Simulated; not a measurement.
# I(V) of Au(100) / 5.5 Å vacuum / Pt(100), part 2 of 2

Wanted: I(V), the biased transmission and the potential profile of Au(100) / 5.5 Å vacuum / Pt(100).

unnamed code; plane-wave DFT, PBE, PAW files; density and current solved under bias between two reservoirs (Landauer), atoms on ideal sites.

So far. Step 2 (The bias sweep): The biased cycles converged, and the potential of a lead differs from one period to the next by at most 197 meV, more than the few hundredths of an eV wanted.

### Step 4. The same junction, with changed settings: output.current_voltage.de = 0.02

The run is repeated with changed settings as a check of sensitivity.

This step: plane-wave DFT, PBE, PAW files; density and current solved under bias between two reservoirs (Landauer), atoms on ideal sites; changed: output.current_voltage.de = 0.02.

input.yaml

```yaml
crystal:
  lattice:
    - [2.8837582304, 0.0, 0.0]
    - [0.0, 2.8837582304, 0.0]
    - [0.0, 0.0, 65.5037624064]
  atoms:
    - { symbol: Au, position: [0.0, 0.0, 0.1068640906] }
    - { symbol: Au, position: [0.5, 0.5, 0.1379939818] }
    - { symbol: Au, position: [0.0, 0.0, 0.1691238731] }
    - { symbol: Au, position: [0.5, 0.5, 0.2002537643] }
    - { symbol: Au, position: [0.0, 0.0, 0.2313836556] }
    - { symbol: Au, position: [0.5, 0.5, 0.2625135468] }
    - { symbol: Au, position: [0.0, 0.0, 0.2936434381] }
    - { symbol: Au, position: [0.5, 0.5, 0.3247733293] }
    - { symbol: Au, position: [0.0, 0.0, 0.3559032206] }
    - { symbol: Au, position: [0.5, 0.5, 0.3870331118] }
    - { symbol: Au, position: [0.0, 0.0, 0.4181630031] }
    - { symbol: Au, position: [0.5, 0.5, 0.4492928943] }
    - { symbol: Pt, position: [0.5, 0.5, 0.5332575369] }
    - { symbol: Pt, position: [0.0, 0.0, 0.5609404887] }
    - { symbol: Pt, position: [0.5, 0.5, 0.5886234404] }
    - { symbol: Pt, position: [0.0, 0.0, 0.6163063921] }
    - { symbol: Pt, position: [0.5, 0.5, 0.6439893438] }
    - { symbol: Pt, position: [0.0, 0.0, 0.6716722956] }
    - { symbol: Pt, position: [0.5, 0.5, 0.6993552473] }
    - { symbol: Pt, position: [0.0, 0.0, 0.727038199] }
    - { symbol: Pt, position: [0.5, 0.5, 0.7547211508] }
    - { symbol: Pt, position: [0.0, 0.0, 0.7824041025] }
    - { symbol: Pt, position: [0.5, 0.5, 0.8100870542] }
    - { symbol: Pt, position: [0.0, 0.0, 0.8377700059] }
    - { symbol: Pt, position: [0.5, 0.5, 0.8654529577] }
    - { symbol: Pt, position: [0.0, 0.0, 0.8931359094] }
kpoints:
  mp_grid: { grid: [7, 7, 1] }
hamiltonian:
  xc: pbe
scf:
  occupations: { method: fermi_dirac, width: 0.1 }
  max_iter: 80
output:
  current_voltage:
    leads: [[5, 7], [18, 20]]
    bias: [0.3, -0.3, 0.6, -0.6]
    kmesh: [14, 14]
    de: 0.02
    electrode_ends: [11, 12]
  write_potential: true
  write_density: true
  volumetric_format: npy
```

Command:

```sh
> dft run input.yaml --threads 4 --pin off --max-ram 15360MiB --backend cpu --events-out ev --progress --plain --runs-dir out
```

Numbers of over 12 decimals in the logs are rounded to 6 here.

Log:

```text
[...]
Crystal: 26 atoms, lattice volume = 544.733 Å³
Basis set: ecut = 420 eV, 10583 PW (Γ)
Bands: 288, of which v1, the nominal top of the filled ones, is band 240 counted from 1 (239 counted from 0)
Symmetry: 8 space group operations
[...]
k-points: 10 of 49
[...]
SCF iter   1: F=—  HF=-333111.416932 eV  |F-HF|=—  |Δ(HF+E_count)|=         —  Δρ=1.43e-2  dr2=6.56e1  ethr=1.77e-3  ⟨swp⟩=6.8  Hψ=10923  notcnv=0  defer=156
[...]
SCF iter  10: F=-333111.003013 eV  HF=-333111.003013 eV  |F-HF|=3.46e-8  |Δ(HF+E_count)|=   4.73e-8  Δρ=1.85e-6  dr2=4.38e-8  ethr=2.08e-11  ⟨swp⟩=13.8  Hψ=12941  notcnv=0
SCF 1 converged in 10 iterations: F = -333111.003013 eV  dr2 = 4.38e-8
[...]
bias +0 V, iteration  1: dr2 3.33e-1 eV, mean Fermi level 15.5028 eV
bias +0 V, iteration  2: dr2 1.39e-2 eV, mean Fermi level 15.5041 eV
bias +0 V, iteration  3: dr2 2.10e-3 eV, mean Fermi level 15.5061 eV
bias +0 V, iteration  4: dr2 1.15e-4 eV, mean Fermi level 15.5062 eV
bias +0 V, iteration  5: dr2 2.83e-5 eV, mean Fermi level 15.5063 eV
bias +0 V, iteration  6: dr2 6.54e-6 eV, mean Fermi level 15.5063 eV
bias +0 V, iteration  7: dr2 3.12e-7 eV, mean Fermi level 15.5063 eV
bias +0 V, iteration  8: dr2 5.63e-8 eV, mean Fermi level 15.5063 eV
bias +0.3 V, iteration  1: dr2 4.22e1 eV, mean Fermi level 15.6186 eV
bias +0.3 V, iteration  2: dr2 9.92e0 eV, mean Fermi level 15.5587 eV
bias +0.3 V, iteration  3: dr2 9.28e-2 eV, mean Fermi level 15.5050 eV
bias +0.3 V, iteration  4: dr2 4.67e-3 eV, mean Fermi level 15.5086 eV
bias +0.3 V, iteration  5: dr2 2.18e-6 eV, mean Fermi level 15.5096 eV
bias +0.3 V, iteration  6: dr2 2.99e-6 eV, mean Fermi level 15.5097 eV
bias +0.3 V, iteration  7: dr2 1.30e-6 eV, mean Fermi level 15.5097 eV
bias +0.3 V, iteration  8: dr2 4.37e-7 eV, mean Fermi level 15.5097 eV
bias +0.3 V, iteration  9: dr2 1.17e-7 eV, mean Fermi level 15.5097 eV
bias +0.3 V, iteration 10: dr2 2.74e-9 eV, mean Fermi level 15.5097 eV
bias -0.3 V, iteration  1: dr2 1.82e-4 eV, mean Fermi level 15.5030 eV
bias -0.3 V, iteration  2: dr2 5.44e-6 eV, mean Fermi level 15.5030 eV
bias -0.3 V, iteration  3: dr2 1.34e-6 eV, mean Fermi level 15.5029 eV
bias -0.3 V, iteration  4: dr2 2.47e-6 eV, mean Fermi level 15.5030 eV
bias -0.3 V, iteration  5: dr2 2.39e-7 eV, mean Fermi level 15.5029 eV
bias -0.3 V, iteration  6: dr2 1.27e-8 eV, mean Fermi level 15.5029 eV
bias +0.6 V, iteration  1: dr2 5.50e-4 eV, mean Fermi level 15.5131 eV
bias +0.6 V, iteration  2: dr2 3.57e-5 eV, mean Fermi level 15.5130 eV
bias +0.6 V, iteration  3: dr2 7.04e-6 eV, mean Fermi level 15.5137 eV
bias +0.6 V, iteration  4: dr2 1.13e-6 eV, mean Fermi level 15.5135 eV
bias +0.6 V, iteration  5: dr2 7.39e-8 eV, mean Fermi level 15.5136 eV
bias -0.6 V, iteration  1: dr2 1.16e-3 eV, mean Fermi level 15.4992 eV
bias -0.6 V, iteration  2: dr2 1.29e-4 eV, mean Fermi level 15.4993 eV
bias -0.6 V, iteration  3: dr2 1.09e-5 eV, mean Fermi level 15.4993 eV
bias -0.6 V, iteration  4: dr2 1.04e-6 eV, mean Fermi level 15.4994 eV
bias -0.6 V, iteration  5: dr2 5.31e-8 eV, mean Fermi level 15.4994 eV
transmission: 148 of 1476 steps passed
transmission: 300 of 1476 steps passed
[...]
transmission: 1512 of 1512 steps passed
[...]
SCF converged after 10 iterations
Free energy (F): -333111.003013 eV
[...]
Internal energy: -333110.261217 eV  (E = F + TS)
E sigma→0 (E₀):  -333110.632115 eV
Entropy (-TS):   -0.741797 eV (-28.531 meV/atom)
Fermi energy:    15.494254 eV
[...]
--- Band table (eV; the first three rows and the last of 10) ---
  k-point 0: bands = [... 236 lower, 14.4747, 14.4944, 14.5191, 14.5191, 14.7683, 15.0152, 15.0152, 15.0228, ... 44 higher]
  k-point 1: bands = [... 236 lower, 14.3987, 14.4272, 14.5254, 14.5996, 14.6821, 14.7583, 14.7872, 15.0379, ... 44 higher]
  k-point 2: bands = [... 236 lower, 14.6774, 14.7399, 14.8615, 14.9487, 14.9580, 15.2100, 15.2759, 15.4913, ... 44 higher]
  k-point 9: bands = [... 236 lower, 16.2534, 16.8108, 17.1471, 17.5284, 17.6320, 18.0622, 18.1869, 18.2053, ... 44 higher]
--- Current–voltage curve ---
[...]
electrodes : end at 29.43 and 34.93 Å
  density    : 302 bands, filled at a thermal energy of 1.000e-1 eV; current at 300 K
[...]
-0.3    -3.4566e-7          -3.3050e-7           -3.4598e-7       3.0512e-9     -0.297          -4.84e-3          195.2   6
[...]
-0.6    -7.5641e-7          -7.1671e-7           -7.5367e-7      5.1893e-10     -0.593          -9.63e-3          196.7   5
  At 0 V the conductance is 1.0653e-6 S, 1.2810e13 S/m².
```

Elapsed: 17 min, on 4 threads of Arm Neoverse V2, shared host; peak memory 3.8 GiB; 51 min of CPU time.

Numbers from this step:

- I/V at the lowest positive bias, per cell: 0.01290 G₀

Cell area 8.316 Å². Table of current through one cell, I by bias:

| bias (V) | current through one cell, I (μA) |
| --- | --- |
| -0.600 | -0.756 |
| -0.300 | -0.346 |
| 0.000 | 0 |
| 0.300 | 0.300 |
| 0.600 | 0.575 |

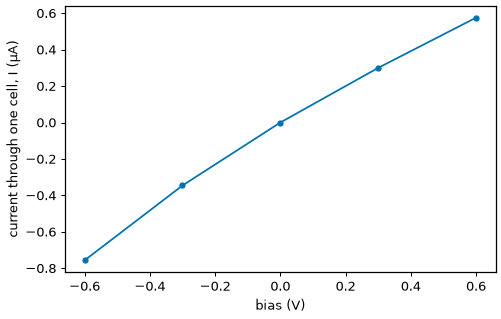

Current through one cell, I against bias.

Curves for up to five of the biases; the window between the two Fermi levels is ±V/2. Transmission per spin, zone mean against energy, zero at the mean Fermi level; read off at these points:

| energy (eV) | 0 V | 0.3 V | -0.3 V | 0.6 V | -0.6 V |
| --- | --- | --- | --- | --- | --- |
| -0.50 | - | - | - | 0.0113 | 0.0261 |
| -0.44 | - | - | - | 0.0130 | 0.0141 |
| -0.40 | - | 0.0120 | 0.0148 | 0.0120 | 0.0209 |
| -0.30 | - | 0.0134 | 0.0148 | 0.0117 | 0.0230 |
| -0.20 | 0.0133 | 0.0123 | 0.0144 | 0.0119 | 0.0159 |
| -0.14 | 0.0155 | 0.0127 | 0.0141 | 0.0119 | 0.0161 |
| -0.10 | 0.0141 | 0.0131 | 0.0143 | 0.0121 | 0.0161 |
| -0.08 | 0.0143 | 0.0129 | 0.0142 | 0.0116 | 0.0159 |
| 0.00 | 0.0137 | 0.0128 | 0.0160 | 0.0121 | 0.0154 |
| 0.06 | 0.0141 | 0.0144 | 0.0158 | 0.0124 | 0.0156 |
| 0.10 | 0.0140 | 0.0128 | 0.0145 | 0.0125 | 0.0160 |
| 0.12 | 0.0143 | 0.0130 | 0.0146 | 0.0126 | 0.0164 |
| 0.20 | 0.0146 | 0.0135 | 0.0155 | 0.0131 | 0.0169 |
| 0.30 | - | 0.0139 | 0.0153 | 0.0137 | 0.0165 |
| 0.36 | - | 0.0144 | 0.0175 | 0.0142 | 0.0169 |
| 0.40 | - | 0.0146 | 0.0154 | 0.0145 | 0.0169 |
| 0.50 | - | - | - | 0.0153 | 0.0179 |

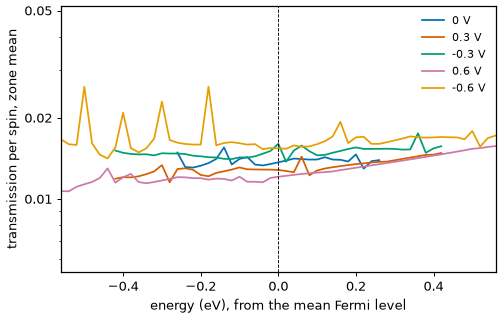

Transmission per spin, zone mean, plotted against energy.

Open channels of the leads at 0 V, zone mean against energy, zero at the Fermi level:

| energy (eV) | channels left | channels right |
| --- | --- | --- |
| -0.260 | 0.862 | 2.61 |
| -0.200 | 0.862 | 2.57 |
| -0.140 | 0.903 | 2.49 |
| -0.080 | 0.903 | 2.21 |
| -0.020 | 0.923 | 2.04 |
| 0.000 | 0.944 | 1.87 |
| 0.020 | 0.944 | 1.87 |
| 0.080 | 0.944 | 1.90 |
| 0.140 | 0.944 | 1.78 |
| 0.200 | 0.944 | 1.70 |
| 0.260 | 0.944 | 1.58 |

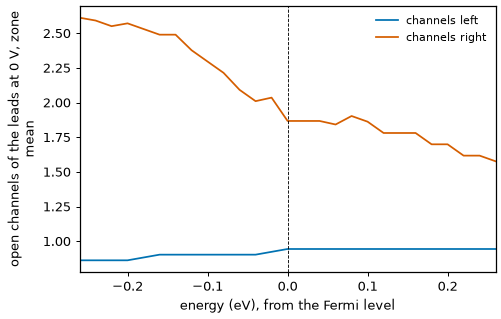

Open channels of the leads at 0 V, zone mean against energy.

The Hartree potential energy less that at 0 V, planar mean by z:

| z (Å) | 0.3 V (eV) | -0.3 V (eV) | 0.6 V (eV) | -0.6 V (eV) |
| --- | --- | --- | --- | --- |
| 0 | 0.00369 | -0.00505 | 0.00444 | -0.0096 |
| 10 | 0.153 | -0.152 | 0.307 | -0.305 |
| 20 | 0.151 | -0.150 | 0.303 | -0.302 |
| 30 | 0.149 | -0.148 | 0.298 | -0.296 |
| 40 | -0.146 | 0.146 | -0.292 | 0.292 |
| 50 | -0.146 | 0.146 | -0.292 | 0.292 |
| 60 | -0.139 | 0.141 | -0.280 | 0.281 |

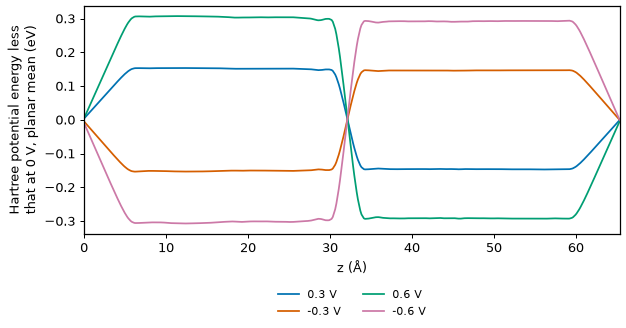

Hartree potential energy less that at 0 V, planar mean, plotted against z.

The conductance at 0 V is unchanged within 0.05 %.

### Step 5. Results

```yaml
conductance_at_0_v: 1.3e13 S/m²
current_density_at_minus_0p6_v: -9.10e12 A/m²
current_density_at_minus_0p3_v: -4.16e12 A/m²
current_density_at_0p3_v: 3.61e12 A/m²
current_density_at_0p6_v: 6.92e12 A/m²
voltage_drop_at_0p6_v: 0.595 V
```

In words: The junction passes 6.9e12 A/m² at 0.6 V and has a conductance of 1.3e13 S/m² at 0 V. With 0.014 G0 per surface cell the junction is in the tunnelling regime. 99.2 % of the bias falls between the cuts in the two leads at 0.6 V, the rest at the reservoirs. From 0.3 to 0.6 V in size, I/V changes by a factor of 0.96 on the positive branch (near linear) and 1.1 on the negative one (near linear). At ±0.6 V the current is 1.3 times larger when the upper lead has the higher Fermi level, and the half mesh gives the same sense (1.3). The leads' potential fails to repeat by up to 197 meV, more than the few hundredths of an eV wanted. On every other k-point the current differs by up to 5.3 % (at -0.6 V), a sign, though no proof, that the mesh serves. Spin-orbit coupling is left out, which matters for Au and Pt. Pt(100) is stretched by 4.0 % in plane to fit Au(100), at its own atomic volume.

[Logs are printed without paths, hosts, clocks, repeated set-up lines and the standing remarks that a program may print on its own settings, such as how far it seeks lower states.]

[Hosts, paths, dates, database ids (printed as entryN), source tags and the programs' standing remarks are cut or masked in the printed files.]
